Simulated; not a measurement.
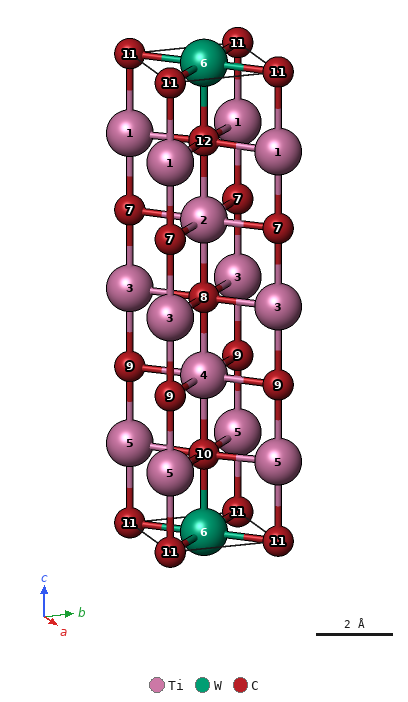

*The input geometry (ball-and-stick view of the cell of the calculation, seen slightly off an axis; atoms are numbered from 1 in the order of the input). An atom can appear more than once, as a periodic image.*

Near neighbours in the periodic cell (some may lie outside the picture): Ti has 6 C at 2.12 to 2.20 Å; W has 6 C at 2.15 to 2.17 Å; C has 6 Ti at 2.12 to 2.17 Å; C has 5 Ti at 2.17 to 2.19 Å and 1 W at 2.15 Å; C has 2 Ti at 2.20 Å and 4 W at 2.17 Å.

# Single-point calculation, with input and output: Ti$_{5}$WC$_{6}$

System: Ti$_{5}$WC$_{6}$ (P4/mmm, 12 atoms in the cell).
Method: DFT, PBE, plane waves, PAW.

The structure was made by a generator, so it may or may not be a known phase.

### Input
```yaml
crystal:
  lattice:
    - [3.0690642104, 0.0, 0.0]
    - [0.0, 3.0690642104, 0.0]
    - [0.0, 0.0, 12.9884289221]
  atoms:
    - { symbol: Ti, position: [0.0, 0.0, 0.8303965353] }
    - { symbol: Ti, position: [0.5, 0.5, 0.6656255558] }
    - { symbol: Ti, position: [0.0, 0.0, 0.5] }
    - { symbol: Ti, position: [0.5, 0.5, 0.3343744442] }
    - { symbol: Ti, position: [0.0, 0.0, 0.1696034647] }
    - { symbol: W, position: [0.5, 0.5, 0.0] }
    - { symbol: C, position: [0.0, 0.0, 0.6668028966] }
    - { symbol: C, position: [0.5, 0.5, 0.5] }
    - { symbol: C, position: [0.0, 0.0, 0.3331971034] }
    - { symbol: C, position: [0.5, 0.5, 0.1659063914] }
    - { symbol: C, position: [0.0, 0.0, 0.0] }
    - { symbol: C, position: [0.5, 0.5, 0.8340936086] }
basis:
  ecutwfc: 420
kpoints:
  mp_grid: { grid: [12, 12, 4] }
hamiltonian:
  xc: pbe
scf:
  occupations: { method: fermi_dirac, width: 0.3 }
  n_extra_bands: 0
  max_iter: 60
output:
  forces: true
  eigenvalues: true
  stress: true
```

Machine: 1 thread of Intel Xeon @ 2.50GHz (Skylake/Cascade Lake), 189 GiB of memory available, shared host.

Run as:
```bash
dft run input.yaml --threads 1 --pin off --max-ram 2560MiB --backend cpu --events-out ev --progress --plain --runs-dir out
```

### The program's output
```
Error: inconsistent input (scf.n_extra_bands, scf.occupations.method): n_bands = 49 leaves no empty band above the 49 bands per channel that the deck's 98 electrons occupy, and the occupations search for the Fermi level (a smearing at a finite width, or tetrahedra): a level found among occupied bands alone can fill a metal as an insulator; raise scf.n_extra_bands until at least 50 bands are solved (omitted, it auto-derives to 70) (see scf.n_extra_bands in the input reference)
```

### What the run reported

```json
{"quantity": "outcome", "value": "refused by the program"}
{"quantity": "space group (tolerance 0.01 Å)", "value": "P4/mmm (123)"}
```

This input holds a deliberate fault: too few bands (`scf.n_extra_bands` and `scf.occupations`). Smearing needs empty bands above the Fermi level. The program refused the input: “inconsistent input (scf.n_extra_bands, scf.occupations.method): n_bands = 49 leaves no empty band above the 49 bands per channel that the deck's 98 electrons occupy, and the occupations search for the Fermi level (a smearing at a finite width, or tetrahedra): a level found among occupied bands alone can fill a metal as an insulator …”

Time and hardware: the run behind this (12 atoms in its input) lasted 0.26 s of wall time on one thread of Intel Xeon at 2.5 GHz (Skylake/Cascade Lake). The machine was shared with other jobs. The program was a development build.
